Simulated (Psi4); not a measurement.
## Run report: CH7NSn, single-point calculation

CH7NSn, SMILES C[NH][SnH3], computed with MP2/def2-SVPD, RHF, core potentials def2 (Psi4 1.11).

The geometry comes from this level: PBE0-D4/def2-TZVP.

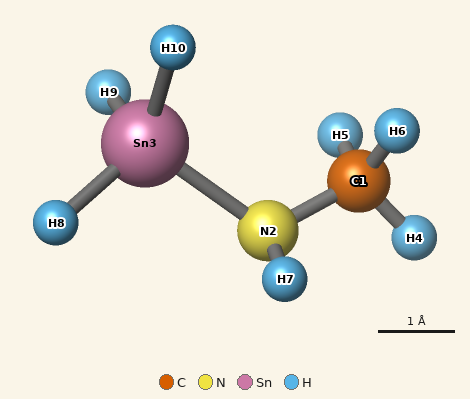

Figure 1. The input geometry (ball-and-stick view, seen at a tilt; atoms are numbered from 1 in the order of the input). Sticks mark near contacts. Bond lengths as drawn: C–H 1.09 to 1.10 Å, C–N 1.45 Å, H–N 1.01 Å, H–Sn 1.70 to 1.72 Å and N–Sn 2.03 Å.

Key numbers:

| quantity | value |
| --- | --- |
| outcome | converged |
| total energy | −310.101581 hartree |
| SCF energy | −309.631749 hartree |
| MP2 energy | −310.101581 hartree |
| correlation energy | −0.469832 hartree |
| basis functions | 128 |
| HOMO of the SCF reference | −9.89 eV |
| LUMO of the SCF reference | 1.96 eV |
| hardware | 1 thread of AMD EPYC (Zen 3), 24 GiB of memory available, shared host |
| wall time | 5.4 s |
| peak memory | 0.27 GiB |

Input file (input.in):
```
memory 1600 MB

molecule geom {
  0 1
  C     -0.898400     0.758000    -0.879200
  N     -0.343000    -0.532900    -0.516500
  Sn     0.897300    -0.629400     1.085100
  H     -1.664200     0.637600    -1.652700
  H     -1.396800     1.201100    -0.011700
  H     -0.168200     1.494600    -1.247500
  H      0.037300    -1.004000    -1.326200
  H      1.451700    -2.239000     1.169900
  H     -0.052600    -0.195500     2.433700
  H      2.220200     0.458400     0.948000
  symmetry c1
}

set basis def2-SVPD
set scf_type df
set num_frozen_docc 6
set guess sap

energy_value, wavefunction = energy('mp2', return_wfn=True)
print_variables()
```

Launched with:
```bash
psi4 -i input.in -o input.out -n 1
```

Log:
```
Psi4 1.11 release

   => Loading Basis Set <=

    Name: DEF2-SVPD
    Role: ORBITAL
    Keyword: BASIS

    !!!  WARNING: ECP capability is in beta. Please check occupations closely.  !!!

         ---------------------------------------------------------
                                   SCF
                              RHF Reference
                        1 Threads,   1525 MiB Core
         ---------------------------------------------------------

  ==> Geometry <==

    Molecular point group: c1
    Full point group: C1

    Geometry (in Angstrom), charge = 0, multiplicity = 1:

       Center              X                  Y                   Z               Mass
    ------------   -----------------  -----------------  -----------------  -----------------
         C           -1.502709001194     1.238365426321    -1.615593873954    12.000000000000
         N           -0.947309001194    -0.052534573679    -1.252893873954    14.003074004430
         SN           0.292990998806    -0.149034573679     0.348706126046   119.902201630000
         H           -2.268509001194     1.117965426321    -2.389093873954     1.007825032230
         H           -2.001109001194     1.681465426321    -0.748093873954     1.007825032230
         H           -0.772509001194     1.974965426321    -1.983893873954     1.007825032230
         H           -0.567009001194    -0.523634573679    -2.062593873954     1.007825032230
         H            0.847390998806    -1.758634573679     0.433506126046     1.007825032230
         H           -0.656909001194     0.284865426321     1.697306126046     1.007825032230
         H            1.615890998806     0.938765426321     0.211606126046     1.007825032230

  Running in c1 symmetry.

  Rotational constants: A =      0.80890  B =      0.10031  C =      0.09519 [cm^-1]
  Rotational constants: A =  24250.06463  B =   3007.33491  C =   2853.67145 [MHz]
  Nuclear repulsion =  142.870733366301579

  Charge       = 0
  Multiplicity = 1
  Electrons    = 42
  Nalpha       = 21
  Nbeta        = 21

  ==> Algorithm <==

  SCF Algorithm Type is DF.
  DIIS enabled.
  MOM disabled.
  Fractional occupation disabled.
  Guess Type is SAP.
  Energy threshold   = 1.00e-08
  Density threshold  = 1.00e-08
  Integral threshold = 1.00e-12

  ==> Primary Basis <==

  Basis Set: DEF2-SVPD
    Blend: DEF2-SVPD
    Number of shells: 56
    Number of basis functions: 128
    Number of Cartesian functions: 135
    Spherical Harmonics?: true
    Max angular momentum: 2

  Core potential: DEF2-SVPD
    Number of shells: 4
    Number of ECP primitives: 18
    Number of ECP core electrons: 28
    Max angular momentum: 3

   => Loading Basis Set <=

    Name: (DEF2-SVPD AUX)
    Role: JKFIT
    Keyword: DF_BASIS_SCF

  ==> Integral Setup <==

  DFHelper Memory: AOs need 0.066 GiB; user supplied 1.118 GiB.
  SCF_SUBTYPE=INCORE selected. In-core MEM_DF algorithm will be used.
  Using in-core AOs.

  ==> MemDFJK: Density-Fitted J/K Matrices <==

    J tasked:                   Yes
    K tasked:                   Yes
    wK tasked:                   No
    Memory [MiB]:              1144
    Algorithm:                 Core
    Schwarz Cutoff:           1E-12
    Mask sparsity (%):       0.5493
    Fitting Condition:        1E-10

   => Auxiliary Basis Set <=

  Basis Set: (DEF2-SVPD AUX)
    Blend: DEF2-UNIVERSAL-JKFIT
    Number of shells: 138
    Number of basis functions: 496
    Number of Cartesian functions: 631
    Spherical Harmonics?: true
    Max angular momentum: 5

  Minimum eigenvalue in the overlap matrix is 2.4836753565E-04.
  Reciprocal condition number of the overlap matrix is 2.7018390766E-05.
    Using symmetric orthogonalization.

  ==> Pre-Iterations <==

  ==> SAP guess <==

   => Molecular Quadrature <=

    Radial Scheme          =       TREUTLER
    Pruning Scheme         =           NONE
    Nuclear Scheme         =       TREUTLER

    Blocking Scheme        =         OCTREE
    BS radius alpha        =              1
    Pruning alpha          =              1
    Radial Points          =             75
    Spherical Points       =            302
    Total Points           =         216935
    Total Blocks           =           1668
    Max Points             =            256
    Max Functions          =            128
    Weights Tolerance      =       1.00E-15

   -------------------------------------------------------
    Irrep   Nso     Nmo     Nalpha   Nbeta   Ndocc  Nsocc
   -------------------------------------------------------
     A        128     128      21      21      21       0
   -------------------------------------------------------
    Total     128     128      21      21      21       0
   -------------------------------------------------------

  ==> Iterations <==

                           Total Energy        Delta E     RMS |[F,P]|

   @DF-RHF iter   1:  -111.24006261824960   -1.11240e+02   1.75195e-01 ADIIS
   @DF-RHF iter   2:  -275.02530745484574   -1.63785e+02   3.31722e-02 DIIS/ADIIS
   @DF-RHF iter   3:  -190.71470855576993    8.43106e+01   7.70554e-02 DIIS/ADIIS
   @DF-RHF iter   4:  -297.17057945162128   -1.06456e+02   2.97998e-02 DIIS/ADIIS
   @DF-RHF iter   5:  -306.68995444339953   -9.51937e+00   1.24577e-02 DIIS/ADIIS
   @DF-RHF iter   6:  -309.23412537024183   -2.54417e+00   5.95349e-03 DIIS/ADIIS
   @DF-RHF iter   7:  -309.61595416918527   -3.81829e-01   9.22868e-04 DIIS/ADIIS
   @DF-RHF iter   8:  -309.63045562663888   -1.45015e-02   3.09717e-04 DIIS/ADIIS
   @DF-RHF iter   9:  -309.63159998687479   -1.14436e-03   8.18855e-05 DIIS
   @DF-RHF iter  10:  -309.63173767001302   -1.37683e-04   2.67760e-05 DIIS
   @DF-RHF iter  11:  -309.63174714501417   -9.47500e-06   7.49130e-06 DIIS
   @DF-RHF iter  12:  -309.63174862571361   -1.48070e-06   1.80504e-06 DIIS
   @DF-RHF iter  13:  -309.63174871836031   -9.26467e-08   5.18259e-07 DIIS
   @DF-RHF iter  14:  -309.63174872744787   -9.08756e-09   1.27315e-07 DIIS
   @DF-RHF iter  15:  -309.63174872807713   -6.29257e-10   4.09878e-08 DIIS
   @DF-RHF iter  16:  -309.63174872814170   -6.45741e-11   1.09382e-08 DIIS
   @DF-RHF iter  17:  -309.63174872814534   -3.63798e-12   3.09841e-09 DIIS
  Energy and wave function converged.

  ==> Post-Iterations <==

    Orbital Energies [Eh]
    ---------------------

    Doubly Occupied:

       1A    -15.536993     2A    -11.253306     3A     -5.865330
       4A     -4.055118     5A     -4.054768     6A     -4.054236
       7A     -1.330213     8A     -1.323943     9A     -1.323775
      10A     -1.317725    11A     -1.317291    12A     -1.130482
      13A     -0.874711    14A     -0.681644    15A     -0.622447
      16A     -0.580874    17A     -0.550449    18A     -0.467041
      19A     -0.447575    20A     -0.440932    21A     -0.363298

    Virtual:

      22A      0.072093    23A      0.090792    24A      0.117290
      25A      0.124618    26A      0.128816    27A      0.144236
      28A      0.164450    29A      0.171452    30A      0.188881
      31A      0.189676    32A      0.214709    33A      0.229472
      34A      0.236108    35A      0.251518    36A      0.260981
      37A      0.283983    38A      0.293925    39A      0.306732
      40A      0.320481    41A      0.338184    42A      0.346266
      43A      0.361672    44A      0.366507    45A      0.376676
      46A      0.384294    47A      0.397599    48A      0.425829
      49A      0.435289    50A      0.444780    51A      0.450961
      52A      0.470667    53A      0.485440    54A      0.490558
      55A      0.502660    56A      0.509091    57A      0.521006
      58A      0.541632    59A      0.544225    60A      0.549524
      61A      0.564998    62A      0.587856    63A      0.601903
      64A      0.615709    65A      0.620556    66A      0.625698
      67A      0.654694    68A      0.681409    69A      0.701289
      70A      0.748684    71A      0.777340    72A      0.810203
      73A      0.812790    74A      0.835010    75A      0.880164
      76A      0.914891    77A      0.931123    78A      1.033949
      79A      1.077030    80A      1.130941    81A      1.142552
      82A      1.175954    83A      1.199539    84A      1.229896
      85A      1.233548    86A      1.263240    87A      1.315048
      88A      1.342467    89A      1.469375    90A      1.571849
      91A      1.715788    92A      1.756009    93A      1.795870
      94A      1.862178    95A      1.886608    96A      1.890983
      97A      1.954179    98A      1.969166    99A      2.005049
     100A      2.017124   101A      2.052212   102A      2.069239
     103A      2.088508   104A      2.159203   105A      2.210322
     106A      2.247248   107A      2.254026   108A      2.271771
     109A      2.317025   110A      2.366852   111A      2.401919
     112A      2.425939   113A      2.544109   114A      2.651980
     115A      2.751237   116A      2.766687   117A      2.981773
     118A      3.046345   119A      3.101907   120A      3.154799
     121A      3.404202   122A      3.460760   123A      3.468371
     124A      3.841101   125A     16.284416   126A     16.410557
     127A     16.870387   128A     52.968021

    Final Occupation by Irrep:
              A
    DOCC [    21 ]
    NA   [    21 ]
    NB   [    21 ]

  @DF-RHF Final Energy:  -309.63174872814534

   => Energetics <=

    Nuclear Repulsion Energy =            142.8707333663015788
    One-Electron Energy =                -789.8206579527839040
    Two-Electron Energy =                 337.3181758583369856
    Total Energy =                       -309.6317487281453396

Computation Completed

Properties will be evaluated at   0.000000,   0.000000,   0.000000 [a0]

Properties computed using the SCF density matrix

 Multipole Moments:

 ------------------------------------------------------------------------------------
     Multipole            Electronic (a.u.)      Nuclear  (a.u.)        Total (a.u.)
 ------------------------------------------------------------------------------------

 L = 1.  Multiply by 2.5417464519 to convert [e a0] to [Debye]
 Dipole X            :         24.8309804          -24.5747129            0.2562675
 Dipole Y            :        -14.0491433           14.1719026            0.1227594
 Dipole Z            :         29.3643732          -29.5431141           -0.1787409
 Magnitude           :                                                    0.3356951

 ------------------------------------------------------------------------------------

	total time  =          4 seconds =       0.07 minutes

  //>>>>>>>>>>>>>>>>>>>>>>>>>>>>>>>>>>>//
  //               DFMP2               //
  //<<<<<<<<<<<<<<<<<<<<<<<<<<<<<<<<<<<//

   => Loading Basis Set <=

    Name: (DEF2-SVPD AUX)
    Role: RIFIT
    Keyword: DF_BASIS_MP2

	 --------------------------------------------------------
	                          DF-MP2
	      2nd-Order Density-Fitted Moller-Plesset Theory
	              RMP2 Wavefunction,   1 Threads

	 --------------------------------------------------------

   => Auxiliary Basis Set <=

  Basis Set: (DEF2-SVPD AUX)
    Blend: DEF2-SVPD-RI
    Number of shells: 137
    Number of basis functions: 419
    Number of Cartesian functions: 490
    Spherical Harmonics?: true
    Max angular momentum: 4

	 --------------------------------------------------------
	                 NBF =   128, NAUX =   419
	 --------------------------------------------------------
	   CLASS    FOCC     OCC    AOCC    AVIR     VIR    FVIR
	   PAIRS       6      21      15     107     107       0
	 --------------------------------------------------------

	-----------------------------------------------------------
	 ==================> DF-MP2 Energies <====================
	-----------------------------------------------------------
	 Reference Energy          =    -309.6317487281453396 [Eh]
	 Singles Energy            =      -0.0000000000000000 [Eh]
	 Same-Spin Energy          =      -0.1062313553924127 [Eh]
	 Opposite-Spin Energy      =      -0.3636006345176697 [Eh]
	 Correlation Energy        =      -0.4698319899100825 [Eh]
	 Total Energy              =    -310.1015807180554020 [Eh]
	-----------------------------------------------------------
	 ================> DF-SCS-MP2 Energies <==================
	-----------------------------------------------------------
	 SCS Same-Spin Scale       =       0.3333333333333333 [-]
	 SCS Opposite-Spin Scale   =       1.2000000000000000 [-]
	 SCS Same-Spin Energy      =      -0.0354104517974709 [Eh]
	 SCS Opposite-Spin Energy  =      -0.4363207614212036 [Eh]
	 SCS Correlation Energy    =      -0.4717312132186746 [Eh]
	 SCS Total Energy          =    -310.1034799413640144 [Eh]
	-----------------------------------------------------------

	total time  =          0 seconds =       0.00 minutes

  Variable Map:
  ----------------------------------------------------------------------------
  "CURRENT CORRELATION ENERGY"           =>      -0.469831989910
  "CURRENT ENERGY"                       =>    -310.101580718055
  "CURRENT REFERENCE ENERGY"             =>    -309.631748728145
  "CUSTOM SCS-MP2 CORRELATION ENERGY"    =>      -0.471731213219
  "CUSTOM SCS-MP2 TOTAL ENERGY"          =>    -310.103479941364
  "DD SOLVATION ENERGY"                  =>       0.000000000000
  "HF KINETIC ENERGY"                    =>     178.422648538922
  "HF POTENTIAL ENERGY"                  =>    -488.054397267067
  "HF TOTAL ENERGY"                      =>    -309.631748728145
  "HF VIRIAL RATIO"                      =>       2.735383659326
  "MP2 CORRELATION ENERGY"               =>      -0.469831989910
  "MP2 DOUBLES ENERGY"                   =>      -0.469831989910
  "MP2 OPPOSITE-SPIN CORRELATION ENERGY" =>      -0.363600634518
  "MP2 SAME-SPIN CORRELATION ENERGY"     =>      -0.106231355392
  "MP2 SINGLES ENERGY"                   =>      -0.000000000000
  "MP2 TOTAL ENERGY"                     =>    -310.101580718055
  "NUCLEAR REPULSION ENERGY"             =>     142.870733366302
  "ONE-ELECTRON ENERGY"                  =>    -789.820657952784
  "PCM POLARIZATION ENERGY"              =>       0.000000000000
  "PE ENERGY"                            =>       0.000000000000
  "SCF ITERATION ENERGY"                 =>    -309.631748728145
  "SCF ITERATIONS"                       =>      17.000000000000
  "SCF TOTAL ENERGY"                     =>    -309.631748728145
  "SCS-MP2 CORRELATION ENERGY"           =>      -0.471731213219
  "SCS-MP2 TOTAL ENERGY"                 =>    -310.103479941364
  "TWO-ELECTRON ENERGY"                  =>     337.318175858337
  "XC GRID RADIAL POINTS"                =>      75.000000000000
  "XC GRID SPHERICAL POINTS"             =>     302.000000000000
  "XC GRID TOTAL POINTS"                 =>  216935.000000000000

  Array Variable Map:
  ----------------------------------------------------------------------------
  "CURRENT DIPOLE"                       =>       0.256267498532 ... -0.178740857135 1 by 3
  "SCF DIPOLE"                           =>       0.256267498532 ... -0.178740857135 1 by 3
  "SCF TOTAL ENERGIES"                   =>    -111.240062618250 ... -309.631748728145 1 by 17

    Psi4 run time: 0:00:04.16
```

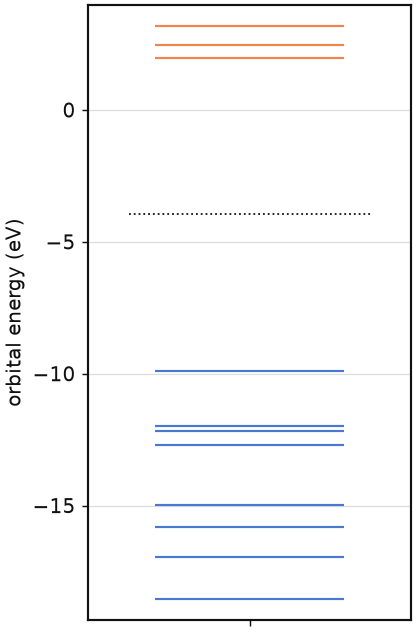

Figure 2. Orbital energies near the frontier (SCF reference); the dotted line parts filled from empty levels, and levels within 0.02 eV of each other stand side by side. Highest filled −9.89 eV, lowest empty 1.96 eV, 11.85 eV apart.
